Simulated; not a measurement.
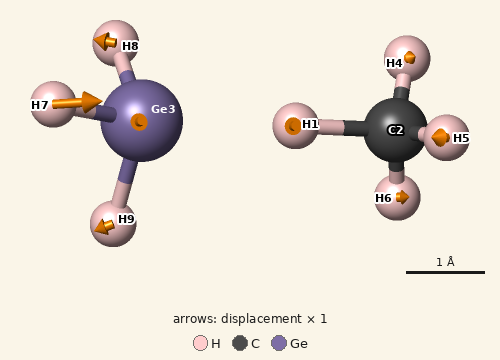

A constrained relaxation of CH₇Ge (multiplicity 2). The starting structure is drawn; orange arrows show the displacements, at their true length. The two geometries are superimposed by the best rigid fit.

A ball-and-stick model, seen at a tilt.

The reaction that was planned forms H1–Ge3 and breaks H1–C2 (atoms numbered from 1 in input order).

These are results of UKS PBE0-D4/def2-SVP, not measurements. Set-up: held fixed: the distance between atoms 1 (H) and 3 (Ge), the distance between atoms 1 (H) and 2 (C), counting from 1; force threshold 0.04 eV/Å; at most 150 steps.

### Describe the change and its energy.

H7 moves most after the best rigid fit: 0.67 Å. Largest moves by element: H 0.67 Å, Ge 0.26 Å, C 0.05 Å. Near-neighbour distances that change, for instance: C2–H4 1.078 → 1.096 Å, Ge3–H8 1.528 → 1.542 Å, Ge3–H7 1.537 → 1.543 Å. Among the angles between lasting bonds that change: H8–Ge3–H9 101.9° → 110.0°, H7–Ge3–H8 103.1° → 110.2°. After 6 geometry steps the energy has fallen by 17.1 kJ/mol. Largest force component left free by the constraints: 0.65 eV/Å at the start, 0.0073 eV/Å at the end.

Run time: a run of the PBE0-D4/def2-SVP calculation behind this (9 atoms in its input) needed 10 s of wall time on 4 threads of Arm Neoverse V1. The command was `dft run in.yaml --threads 4 --pin off --events-out ev --progress --plain --max-ram 9574MiB`. The host was shared, and the program was a development build.
